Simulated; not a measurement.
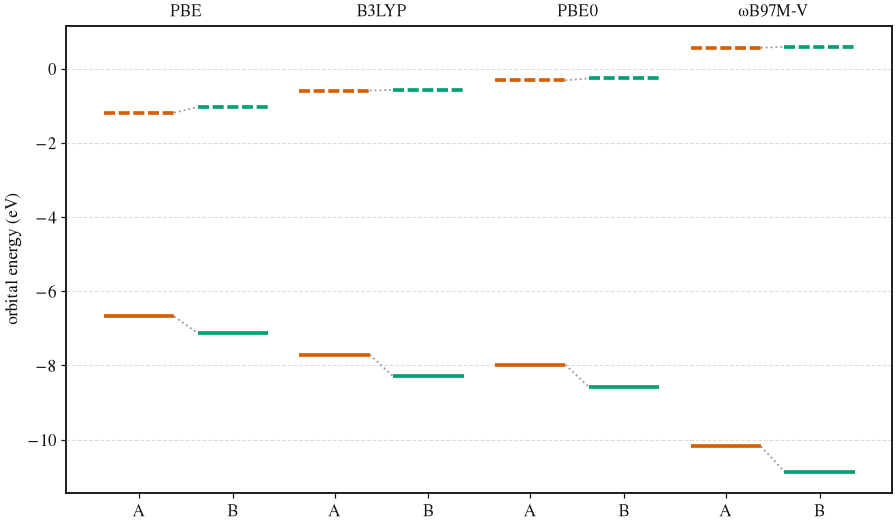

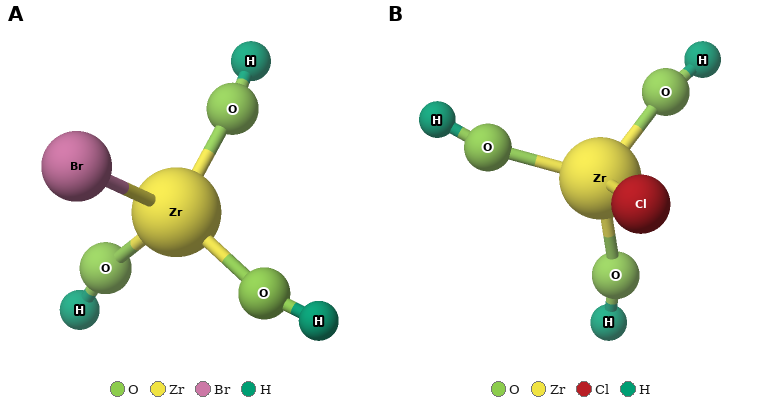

One change: A, ZrH₃O₃Br (SMILES [OH][Zr]([OH])([OH])[Br]), becomes B, ZrH₃O₃Cl (SMILES [OH][Zr]([OH])([OH])[Cl]). Br on Zr is replaced by Cl. HOMO (solid) and LUMO (dashed) computed in def2-TZVPP at PBE0-D4/def2-TZVP geometries, both minima by their frequencies, gas phase. Empty levels above zero depend strongly on the basis.

**What does the change do to HOMO and LUMO?**

PBE: the HOMO falls by 0.45 eV, the LUMO rises by 0.15 eV, and the separation goes from 5.49 to 6.09 eV. B3LYP: the HOMO falls by 0.59 eV, the LUMO rises by 0.02 eV, and the separation goes from 7.11 to 7.73 eV. PBE0: the HOMO falls by 0.60 eV, the LUMO rises by 0.05 eV, and the separation goes from 7.66 to 8.32 eV. ωB97M-V: the HOMO falls by 0.68 eV, the LUMO rises by 0.02 eV, and the separation goes from 10.74 to 11.45 eV.

**Do the functionals agree on the effect?**

They agree on the direction for both levels; the HOMO shift lies between −0.68 and −0.45 eV and the LUMO shift between 0.02 and 0.15 eV, while the separations themselves differ by up to 5.4 eV between functionals.

Known limits of this run: core potentials past krypton.
